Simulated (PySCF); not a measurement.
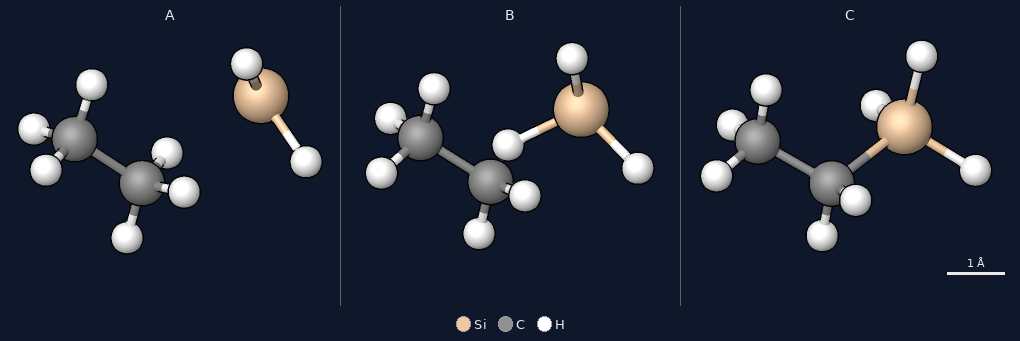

Three geometries of C2H8Si: a saddle point and the two minima that it joins, in shuffled order. Style: ball-and-stick. Shown at a tilt. Sticks join atoms that are closer than about 1.2 times the sum of their covalent radii (a little more with hydrogen).

Stationary points at PBE0-D4/def2-TZVP, single-point energies with CCSD(T)/CBS, PBE0-D4, r2SCAN-D4 (def2-TZVPP where no basis is named; PySCF 2.14.0). The energies are electronic, without zero-point or thermal terms, and both ends are the minima reached downhill from the saddle, with any fragments still in contact. CCSD(T)/CBS stands for a frozen-core estimate: MP2 correlation extrapolated from def2-TZVPP and def2-QZVPP, CCSD(T) minus MP2 from the smaller set.

> Identify the saddle point and describe the reaction.

Frame B is the saddle point. Counted by bonded pieces, C holds C₂H₈Si and A holds C₂H₆ + SiH₂. From C over the saddle to A, a bond forms: C–H (2.77 → 1.55 → 1.13 Å). Bonds break: C–Si (1.88 → 2.27 → 2.77 Å), H–Si (1.49 → 1.50 → 1.95 Å). The saddle has one imaginary mode, 1197i cm⁻¹. With CCSD(T)/CBS the barrier is 3.04 eV from C and 0.86 eV from A, and A lies 2.19 eV above C. By Pauling bond orders of the changing bonds the saddle lies closer to C, the lower end, against what Hammond's postulate suggests.

```
      level  barrier from C (eV)  barrier from A (eV)  A less C (eV)
CCSD(T)/CBS                 3.04                 0.86           2.19
    PBE0-D4                 2.96                 0.79           2.17
  r2SCAN-D4                 2.88                 0.66           2.22
```

Against CCSD(T)/CBS, PBE0-D4 comes closest on the barrier from C (−0.09 eV) and r2SCAN-D4 misses most (−0.16 eV).

Wall-clock times with 11 atoms in the input, where recorded: PBE0-D4/def2-TZVPP (3 runs), 11 s each; r2SCAN-D4/def2-TZVPP (3 runs), 27 to 30 s each; PBE0-D4/def2-TZVP vibrational analysis (3 runs), 3.6 to 3.8 min each. They ran on 4 threads of Arm Neoverse V2. The times give a sense of scale, and aren't a controlled comparison. The hosts were shared with other jobs.
